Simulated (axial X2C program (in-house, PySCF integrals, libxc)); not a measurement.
**Relativistic diatomic calculation, with input and output: ZrF⁻**

ZrF⁻, single determinant with M_S = 1 and |Λ| = 0. Computed at this level: HF, spin-free X2C-1e, Zr dyall-av4z, F dyall-av4z (cores contracted) (axial X2C program (in-house, PySCF integrals, libxc)).

### Summary

```
                    quantity                                                                 value
                     outcome                                                             converged
              bond length rₑ                                                               1.960 Å
                          ωₑ                                                            557.1 cm⁻¹
       energy at the minimum                                                   −3695.91077 hartree
   depth below the fragments                                                               3.78 eV
largest ⟨S²⟩ along the curve                                                                  2.60
                    hardware  1 thread of Arm Neoverse N1, 90 GiB of memory available, shared host
                   wall time                                                                  15 s
                 peak memory                                                              0.57 GiB
```

### Remarks

Hartree–Fock lacks correlation, so it usually binds too weakly. ⟨S²⟩ reaches 2.60 where a pure state of this multiplicity has 2.00, so the determinant is spin-contaminated. To bear in mind: 5 of the 10 points asked for were kept.

### The input
```
{"zs": [40, 9], "q": -1, "bas": ["dyall-av4z", "dyall-av4z"], "levels": ["PBE0", "HF", "PW91", "TPSSh"], "cc": false, "r0": 2.18, "npts": 10, "nst": 2, "ntry": 6}
```

The line is the task of a batch: nuclear charges, charge, bases, the levels to run, a first guess of the distance and further settings. This report covers HF without spin-orbit coupling. The log is that of the reference distance 1.921 Å.

Launched within a batch (the task file carries these settings):
```bash
python <driver script> task.json out
```

### Output
```
spin-free X2C-1e  HF
basis functions 273  fitting functions 1141  grid points 5082
iter        total energy     max residual
   1      -3695.877219706     4.35e-01
   2      -3695.905664373     9.23e-03
   3      -3695.908348986     4.72e-02
   4      -3695.909516907     1.41e-02
   5      -3695.909996559     8.57e-03
   6      -3695.910134664     5.99e-03
   7      -3695.910210279     9.15e-04
   8      -3695.910224704     6.73e-04
   9      -3695.910228810     5.73e-04
  10      -3695.910229683     9.37e-05
  11      -3695.910230012     1.13e-04
  12      -3695.910230148     9.80e-05
  13      -3695.910230233     2.42e-05
  14      -3695.910230275     2.57e-05
  15      -3695.910230288     2.15e-05
  16      -3695.910230290     5.60e-06
  17      -3695.910230291     1.42e-06
converged
one-electron -5313.34356677  Coulomb 1641.62991590  exact exchange -123.36565591  xc functional 0.00000000  nuclear repulsion 99.16907649
```

### The points of the curve

```
R (Å)   E (hartree)  dipole (D; origin at the first atom, positive when the second is positive)  highest filled (eV)  lowest empty (eV)
1.806  −3695.900516                                                                        6.14                −0.35               1.62
1.863  −3695.907131                                                                        5.27                −0.43               1.63
1.921  −3695.910230                                                                        4.49                −0.52               1.63
1.988  −3695.910526                                                                        3.68                −0.61               1.64
2.055  −3695.908217                                                                        2.93                −0.70               1.64
```

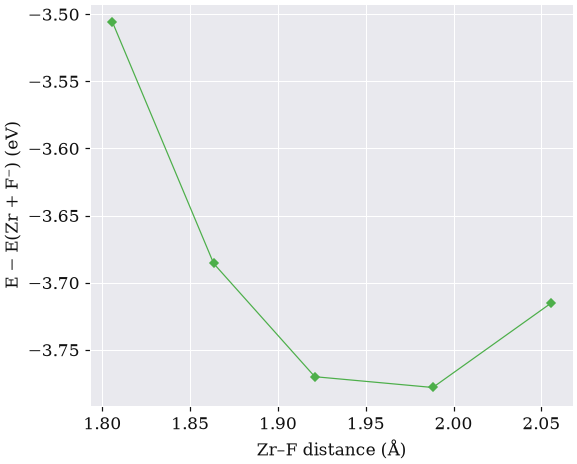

**Figure 1.** Energy at 5 bond lengths, for one set of occupations held fixed; the line joins the points. A polynomial of degree 3 through 5 points gives rₑ = 1.960 Å, ωₑ = 557.1 cm⁻¹ and Bₑ = 0.2797 cm⁻¹. The minimum lies 3.78 eV below Zr + F⁻, each computed as one determinant at the same level.

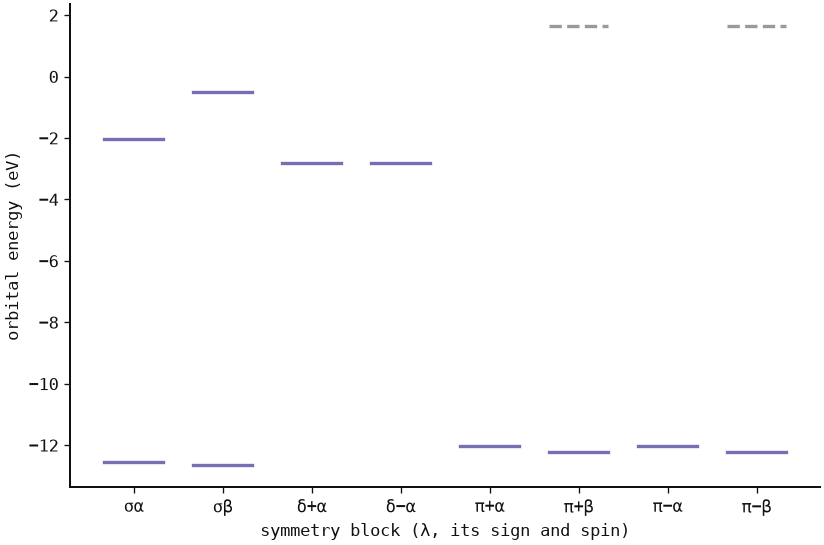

**Figure 2.** Orbital energies near the frontier at 1.92 Å, filled (solid) and empty (dashed); a label such as π−α means λ = −1 and α spin. The highest filled orbital (σβ; 63 % Zr s, 32 % Zr p) lies at −0.52 eV, the lowest empty one (π+β; 100 % Zr p) at 1.63 eV.
